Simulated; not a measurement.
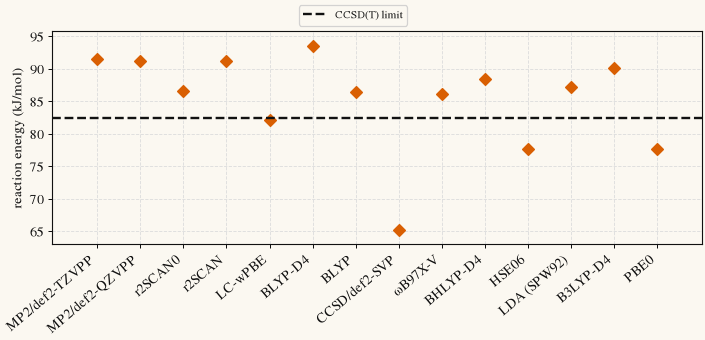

Electronic reaction energy of CH₆AlBOSi (C[Si]1(O)[BH][AlH]1) + H₂ ([H][H]) → CH₆AlBSi (C[SiH]1[BH][AlH]1) + H₂O (O) (SMILES in brackets) at several levels (functionals in def2-TZVPP unless a basis is named), isolated molecules at PBE0-D4 triple-zeta geometries, minima by their frequencies, no zero-point or thermal terms. The line is frozen-core CCSD(T) at the basis limit (MP2 extrapolated from triple and quadruple zeta, plus CCSD(T) less MP2 in a smaller set). No dispersion term is added to r2SCAN0, r2SCAN, LC-wPBE, BLYP, HSE06 and PBE0. The distance of MP2/def2-TZVPP, MP2/def2-QZVPP and CCSD/def2-SVP to the limit includes basis error.

### What range do the values span, the line included?

From 65.3 kJ/mol (CCSD/def2-SVP) to 93.5 kJ/mol (BLYP-D4).

### Which level comes closest to the line (CCSD(T) limit), and which misses most?

Closest LC-wPBE (82.1 kJ/mol), against 82.5 kJ/mol; farthest CCSD/def2-SVP (65.3 kJ/mol).
